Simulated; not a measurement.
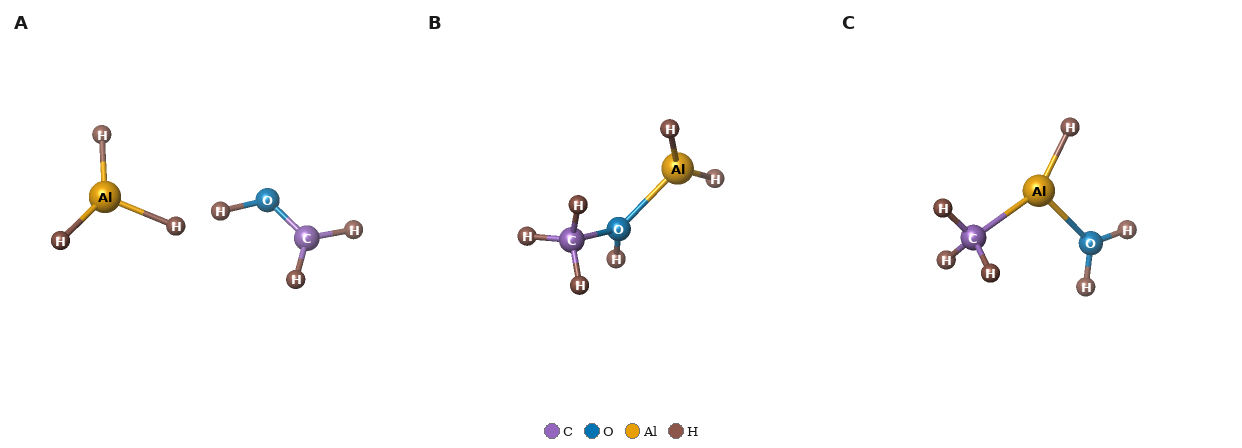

3 stationary structures of one formula. State: charge +1, singlet. Geometries: PBE0-D4/def2-TZVP. Electronic energies: RHF-CCSD(T) (frozen core)/def2-TZVPP, without zero-point energy. No frequency run is at hand to confirm each as a minimum. Each is one conformer, not always the lowest.

Rank them by energy, lowest first.

C is lowest; B lies 21.1 kcal/mol above it, A lies 86.3 kcal/mol above it.

Timing: 3 timed runs behind this (CCSD(T)/def2-TZVPP; inputs of 9 atoms) took 23 to 41 s of wall time each, on 2 threads of Arm Neoverse V1 or Arm Neoverse V2. The hosts were shared, and the program was a development build.
